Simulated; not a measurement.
The calculation's input:

```
crystal:
  periodic: [false, false, false]
  atoms:
    - {symbol: C, position_ang: [-1.922308, 0.523205, 1.979289]}
    - {symbol: Cu, position_ang: [0.414032, 0.514865, 1.916850]}
    - {symbol: F, position_ang: [-3.255625, 0.527925, 2.014936]}
    - {symbol: O, position_ang: [-1.383677, 0.794525, 0.883518]}
    - {symbol: O, position_ang: [-1.327836, 0.247866, 3.044771]}
basis:
  gaussian:
    orbitals: def2-TZVPD
hamiltonian:
  xc: {name: PBE0}
output: {forces: true, orbitals: {seedname: orbitals}}
```

Run with:

```sh
dft run input.yaml --threads 1 --pin off --max-ram 2610MiB --events-out events.jsonl --progress --plain --runs-dir runs
```

Geometry: B3LYP-D3(BJ)/def2-SVP.

These are results of isolated molecule in a Gaussian basis; Kohn-Sham density functional theory, functional PBE0, not measurements.

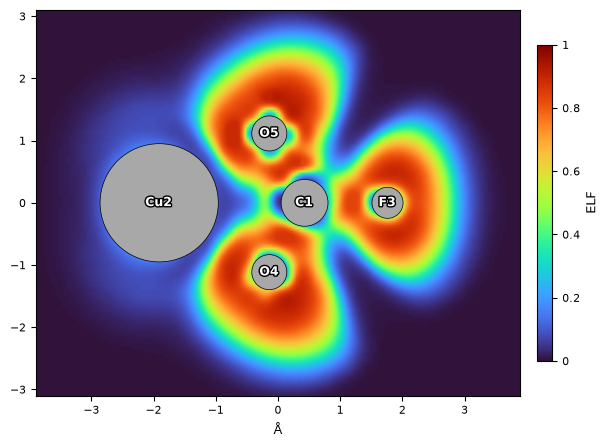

CCuFO$_{2}$. Electron localisation function on the molecular plane. Grey discs cover the atomic cores.

What does the map show?

- The section cuts through C, Cu, F and O sites.
- C–O (1.25 Å): the ELF peaks at about 0.85 between the atoms; a polar covalent bond.
- C–F (1.33 Å): the ELF peaks at about 0.85 between the atoms, as expected for a polar covalent bond.
- Cu–O (2.09 Å): the ELF peaks at about 0.85 in the valence shell of O, 0.5 Å from its nucleus, and is about 0.15 at the midpoint.
- C–Cu (2.34 Å): the ELF is about 0.10 at the midpoint.
- The ELF also peaks beside F3, away from the bonds: lone-pair regions.

The run behind this (5 atoms in its input) took 16 s of wall time on one thread of Arm Neoverse V1. The host was shared, so the time is rough. The program was a development build.
